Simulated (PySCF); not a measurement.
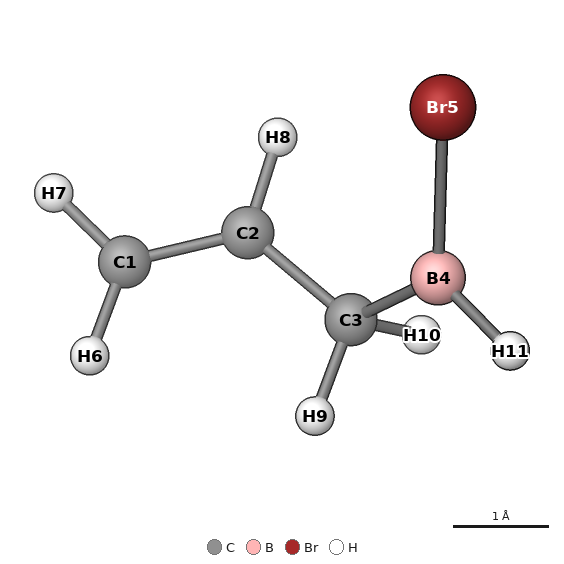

Orthographic view with a scale bar. The computed structure is the end point of a PBE0-D3(BJ)/def2-SVP optimisation. No frequency run is at hand to confirm it as a minimum.

Reconstruct the coordinates (Å) as seen: x to the right, y up, z towards the viewer, origin at the mean of the atomic positions.

```xyz
11
C3H6BBr
C   -1.82   0.10  -0.62
C   -0.52   0.41  -0.58
C    0.56  -0.51  -0.13
B    1.48  -0.06   1.06
Br   1.53   1.73   1.71
H   -2.19  -0.89  -0.32
H   -2.57   0.83  -0.95
H   -0.21   1.41  -0.89
H    0.18  -1.52   0.09
H    1.31  -0.67  -0.94
H    2.24  -0.84   1.59
```

The PBE0-D3(BJ)/def2-SVP geometry optimisation behind this (11 atoms in its input) took 33 s on one thread of Arm Neoverse V1, with a peak memory of 0.5 GiB. The host was shared with other jobs.
